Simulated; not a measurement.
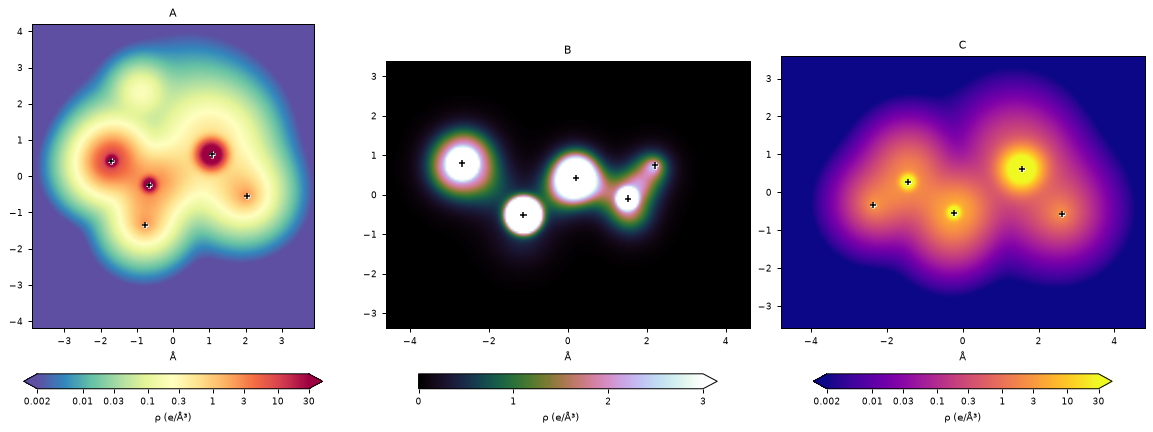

The total electron density of 3 systems, each on a plane through atoms (crosses mark nuclei in the plane).

Level of theory: RKS PBE0-D4/def2-TZVPP.

System 1: CH8GaN, the plane of atoms N2, Ga1 and H5. The product side of a reaction path; geometry: PBE0-D4/def2-TZVP.

```
atom    x (Å)    y (Å)    z (Å)
  Ga  -0.6926   1.3491  -0.7004
   N   0.5948   0.0632   0.4120
   C   0.2048  -1.3490   0.3545
   H  -2.0442   1.0349   0.0622
   H   0.0247   2.7288  -0.4043
   H   1.5348   0.1908   0.0532
   H  -0.4891   0.6973  -2.1290
   H   0.6011   0.3948   1.3704
   H   0.8777  -1.9944   0.9247
   H  -0.8079  -1.4483   0.7446
   H   0.1959  -1.6674  -0.6877
```

System 2: CH3NaOSi, the plane of atoms C2, Si3 and H5. Geometry: PBE0-D4/def2-TZVP.

| atom | x (Å) | y (Å) | z (Å) |
| --- | --- | --- | --- |
| O | 0.2249 | -0.7277 | -1.4532 |
| C | -0.3356 | 0.0747 | -0.6944 |
| Si | -0.4482 | -0.2368 | 1.1942 |
| Na | 0.0156 | -2.5703 | -0.1747 |
| H | -1.1751 | 0.9633 | 1.7226 |
| H | -0.8471 | 0.9333 | -1.1871 |
| H | 0.9978 | 0.0841 | 1.4907 |

System 3: CH5ClO2Si, the plane of atoms Si1, O3 and C4. The reactant side of a reaction path; geometry: PBE0-D4/def2-TZVP.

```
atom    x (Å)    y (Å)    z (Å)
  Si   0.0561   1.0659   0.3500
   O   1.5132   0.7401   1.0033
   O  -0.4027  -0.0067  -0.7821
   C  -0.6187  -1.3783  -0.5176
   H   0.3165  -1.8832  -0.2571
   H  -0.8840   1.1019   1.4834
  Cl   0.0855   2.8641  -0.6176
   H   2.2946   0.8523   0.4591
   H  -1.3347  -1.5216   0.2989
   H  -1.0259  -1.8345  -1.4204
```

Which map belongs to which system?

Panel A is system 2, CH3NaOSi: the plane holds O, C, Si and H. C–O (1.24 Å): ρ at the midpoint is about 3.1 e/Å³. Panel B is system 3, CH5ClO2Si: the plane holds Si, O, C, Cl and H. C–O (1.41 Å): ρ at the midpoint is about 2 e/Å³, with its minimum of 1.7 e/Å³ about 0.5 Å from C. Panel C is system 1, CH8GaN: the plane holds Ga, N, C and H. C–N (1.47 Å): ρ at the midpoint is about 1.9 e/Å³.

Cost: 3 timed runs behind this (PBE0-D4/def2-TZVPP; inputs of 7 to 11 atoms) took 2.1 to 3.3 s of wall time each, on 2 to 4 threads of Arm Neoverse V1 or Arm Neoverse V2. Launch command of the longest: `dft run in.yaml --threads 2 --pin off --events-out ev --progress --plain --max-ram 4352MiB`. The hosts were shared, so the times are rough. The program was a development build.
